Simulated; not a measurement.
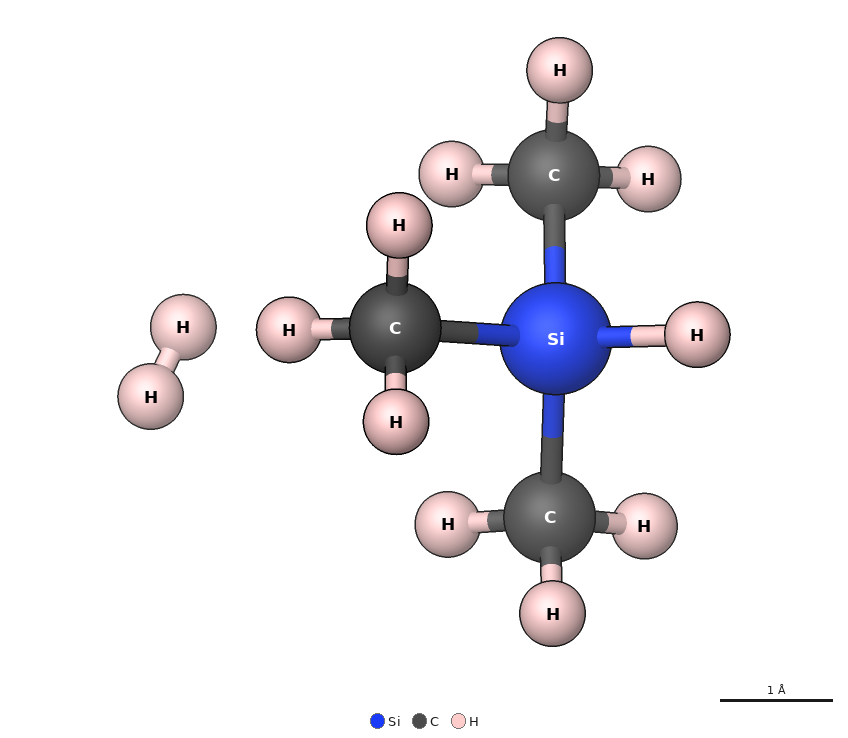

Ball-and-stick drawing of a structure.

The computed structure is the end point of a PBE0-D4/def2-TZVP optimisation. No frequency run is at hand to confirm it as a minimum.

What is the molecular formula?

Answer. C₃H₁₂Si, 16 atoms: 3 carbon, 12 hydrogen and 1 silicon. Judged by distances it falls into 2 fragments: C3H10Si, H2.

What is the point group of this geometry?

Answer. Cs.

How many bonds of each kind are drawn?

Answer. 9 C–H, 3 C–Si, 1 Si–H, 1 H–H. Sticks follow a distance rule.

Cost: the PBE0-D4/def2-TZVP run behind this (16 atoms in its input) took 35 s of wall time on 8 threads of Arm Neoverse V1. The host was shared, and the program was a development build.
